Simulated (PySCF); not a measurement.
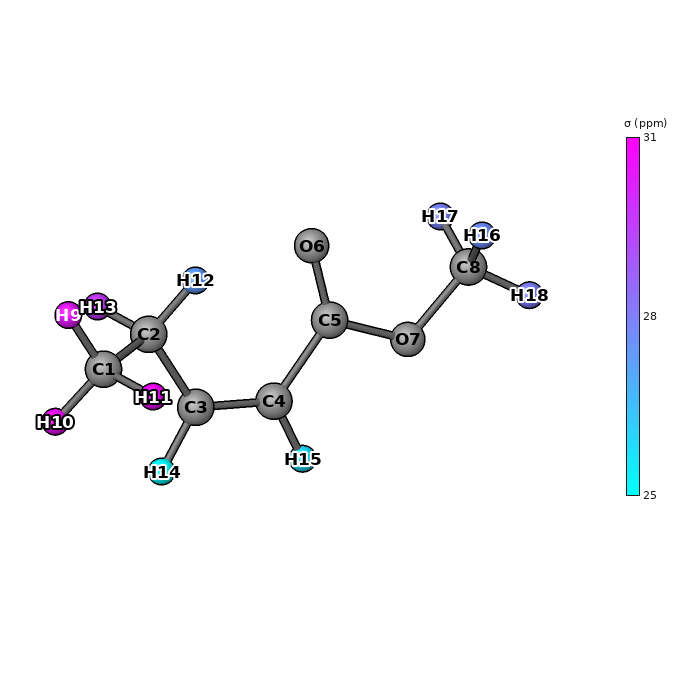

Atoms are coloured by their isotropic NMR shieldings (H only, the others grey). Geometry: an end point of a reaction path computed with GFN2-xTB. Method: GIAO PBE0/pcSseg-1 NMR shielding, non-relativistic, gas phase (PySCF 2.14.0).

Give the isotropic NMR shieldings of the H atoms atom by atom.

| atom | σ (ppm) |
| --- | --- |
| H9 | 30.43 |
| H10 | 30.70 |
| H11 | 30.81 |
| H12 | 27.26 |
| H13 | 29.67 |
| H14 | 25.09 |
| H15 | 25.74 |
| H16 | 27.62 |
| H17 | 27.88 |
| H18 | 28.00 |

Timing: the PBE0/pcSseg-1 NMR shielding run behind this (18 atoms in its input) took 36 s on one thread of Intel Xeon Platinum 8375C, with a peak memory of 0.92 GiB. The host was shared with other jobs.
